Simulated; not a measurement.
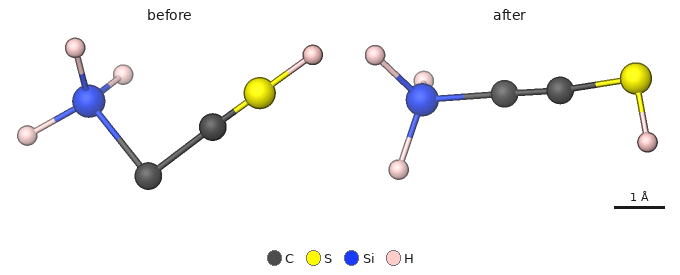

The structure of C$_{2}$H$_{4}$SSi before (left) and after (right) a relaxation, at one scale.

The picture is a ball-and-stick view, seen at a tilt.



Theory: RKS PBE-D4/def2-SVP.

Input file:
```yaml
crystal:
  periodic: [false, false, false]
  atoms:
    - {symbol: C, position_ang: [0.469782, -1.155117, 0.899213]}
    - {symbol: C, position_ang: [1.375148, 0.175909, 0.413959]}
    - {symbol: S, position_ang: [2.046722, 1.118999, 0.081840]}
    - {symbol: Si, position_ang: [-1.335615, -0.596670, -0.136705]}
    - {symbol: H, position_ang: [2.807479, 2.182690, -0.291538]}
    - {symbol: H, position_ang: [-1.823052, 0.707207, 0.370235]}
    - {symbol: H, position_ang: [-1.076383, -0.520262, -1.593300]}
    - {symbol: H, position_ang: [-2.298581, -1.681362, 0.175079]}
basis:
  gaussian: {orbitals: def2-SVP}
hamiltonian: {xc: pbe, dispersion: d4}
relax: {f_tol: 0.03, max_steps: 250}
```

Command:
```bash
dft run in.yaml --threads 2 --pin off --events-out ev --progress --plain --max-ram 4352MiB
```

What changed between the two?

Answer. After 14 geometry steps the energy has fallen by 14.956 eV. Largest force component: 49 eV/Å at the start, 0.017 eV/Å at the end. H5 moves most after the best rigid fit: 1.81 Å. By element the largest moves are H 1.81 Å, C 1.72 Å, S 0.84 Å, Si 0.15 Å. Near-neighbour distances that change, for instance: C2–S3 1.204 → 1.689 Å, C1–C2 1.681 → 1.237 Å, C1–Si4 2.155 → 1.829 Å, Si4–H6 1.481 → 1.504 Å. Bond angles that change, for instance: C2–C1–Si4 96.2° → 179.3°, C2–S3–H5 179.9° → 97.1°, C1–Si4–H8 104.7° → 108.8°.

Time and hardware: the run behind this (8 atoms in its input) took 17 s of wall time on 2 threads of Arm Neoverse V2. The host was shared, and the program was a development build.
